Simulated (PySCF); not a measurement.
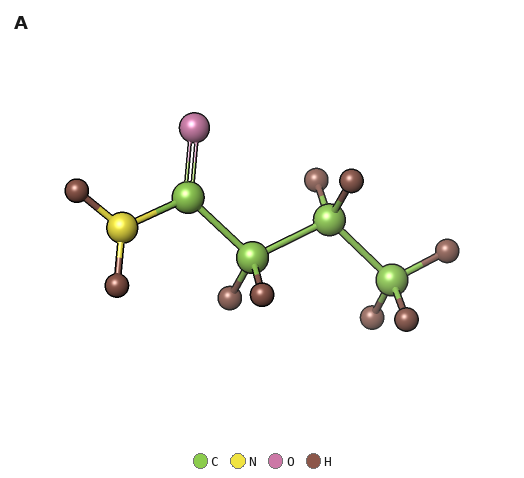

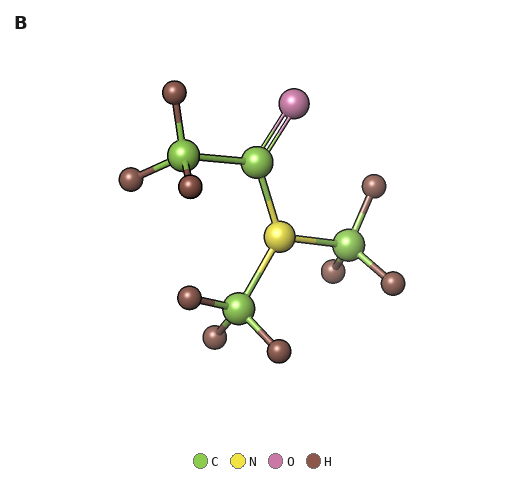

2 stationary structures of one formula. Geometries: PBE0-D3(BJ)/def2-SVP. Electronic energies: PBE0-D3(BJ)/def2-SVP (PySCF 2.14.0), without zero-point energy. No frequency run is at hand to confirm each as a minimum. Each is one conformer, not always the lowest.

Are they conformers, stereoisomers or constitutional isomers?

Answer. They are constitutional isomers of C4H9NO: A `CCCC(N)=O`, B `CC(=O)N(C)C`.

Which is lowest in energy, and by how much?

Answer. A is lowest; B lies 0.430 eV above it.

Time and hardware: of two timed runs behind this (PBE0-D3(BJ)/def2-SVP geometry optimisation; inputs of 15 atoms), the shorter took 50 s of wall time and the longer 53 s, on one thread (processor not recorded).
